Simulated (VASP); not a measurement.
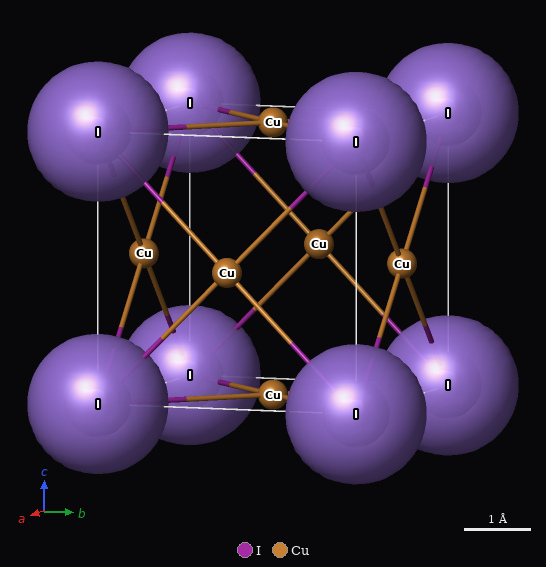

Figure 1: Cu₃I. Isosurface of the ELF at 0.8 (purple), seen slightly off an axis. Core shells and regions of very low density are left out. Sticks mark near contacts.

Space group Pm-3m; a generated structure, not necessarily the stable one; computed pressure about −6 GPa in this cell.

Level of theory: VASP, Kohn-Sham DFT of a periodic cell, PBE, VASP PAW PBE potentials, recommended.

```cif
data_structure
_symmetry_space_group_name_H-M 'P 1'
_symmetry_Int_Tables_number 1
_cell_length_a 4.1924
_cell_length_b 4.1924
_cell_length_c 4.1924
_cell_angle_alpha 90.000
_cell_angle_beta 90.000
_cell_angle_gamma 90.000
_cell_volume 73.69
loop_
_atom_site_label
_atom_site_type_symbol
_atom_site_fract_x
_atom_site_fract_y
_atom_site_fract_z
_atom_site_occupancy
I1 I 0.00000 0.00000 0.00000 1
Cu1 Cu 0.00000 0.50000 0.50000 1
Cu2 Cu 0.50000 0.00000 0.50000 1
Cu3 Cu 0.50000 0.50000 0.00000 1
```

What do the ELF domains correspond to?

Answer. The ELF exceeds this value in one region wrapped around I (its valence shell), counted in one cell of 4 atoms. Regions shared between cells count once.

Values along some short contacts:
Cu–I (2.96 Å): the ELF is about 0.35 at the midpoint and 0.15 at its lowest between the atoms.

The PBE single point behind this (4 atoms in its input) took 36 s on one MPI rank of Intel Xeon 6975P-C (Granite Rapids). The command was `mpirun -np 1 vasp_std > vasp.out`. The host was shared, so the time is rough.
